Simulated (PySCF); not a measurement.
# ClGe₃H₇O: what the fields show

Input file:

```
{"job": {"kind": "uv", "xc": "CAM-B3LYP", "basis": "def2-SVPD", "nstates": 8, "ntriplets": 3}, "charge": 0, "multiplicity": 1}
Cl    -0.184397     0.399005    -2.872896
Ge    -0.431426    -0.704685    -1.103968
Ge    -2.089730     0.233183     0.363579
O      1.156733    -0.758752    -0.340364
Ge     2.193197     0.234203     0.638525
H     -0.556587    -2.177198    -1.498700
H     -1.557983     1.373429     1.186357
H     -2.632979    -0.769257     1.338885
H     -3.261706     0.778011    -0.393737
H      3.353822    -0.669321     0.902311
H      2.567011     1.461372    -0.139325
H      1.445243     0.599322     1.893305
```

Run with:

```sh
OMP_NUM_THREADS=1 python probes_run.py task.json out
```

Geometry: GFN2-xTB.

The calculation used CAM-B3LYP/def2-SVPD, SCF density, gas phase in PySCF.

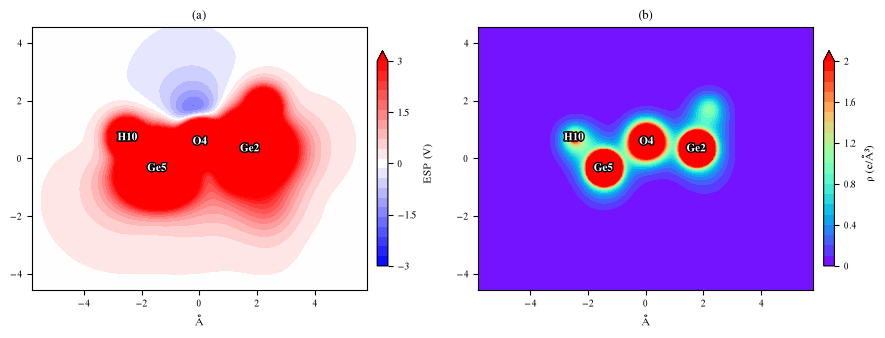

Figure 1. (a) molecular electrostatic potential; (b) total electron density on the plane of atoms O4, Ge5 and H10.

Q: Interpret the plot.

A:
- The plane passes through Ge, O and H nuclei.
- Ge–O (1.74 Å): ρ is about 1 e/Å³ halfway.
- Ge–H (1.49 Å): the density is about 1.2 e/Å³ at the midpoint.
- In this plane, outside the dense part of the molecule, the potential is most negative (−1.6 V) near O4.

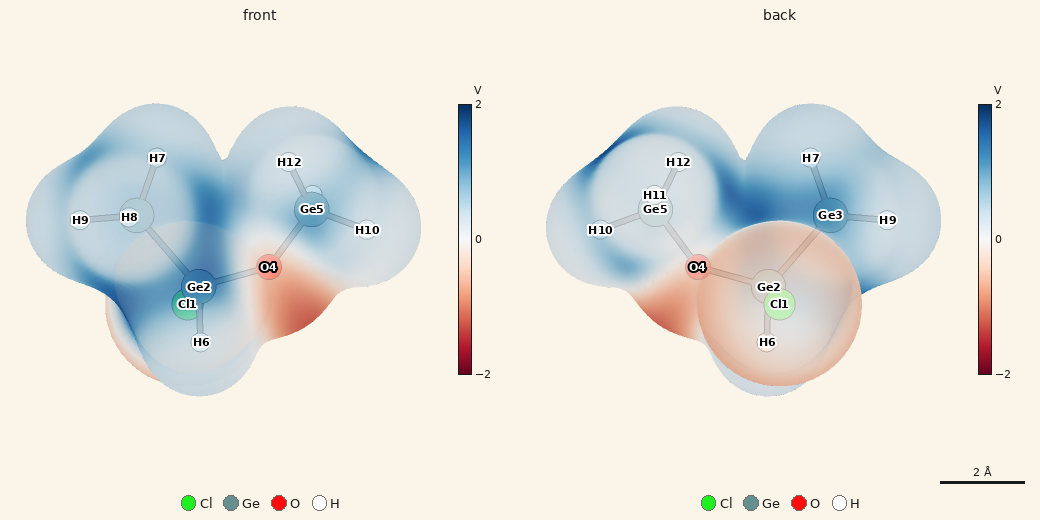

Figure 2. The electrostatic potential painted on the density surface at 0.002 e/bohr³, seen from the front and from behind; the colour scale runs from red (negative) to blue (positive).

Q: Where is the surface potential most negative and most positive?

A: The most negative region (about −1.2 V, or −28 kcal/mol for a unit charge) lies over O4, the most positive (about +1.8 V, or +42 kcal/mol for a unit charge) over Ge2 and Ge5. O4 is a likely acceptor of a hydrogen bond.

Cost: the TDDFT CAM-B3LYP/def2-SVPD run behind this (12 atoms in its input) took 51 s on one thread of AMD EPYC 9R45, with a peak memory of 1 GiB. The host was shared with other jobs.
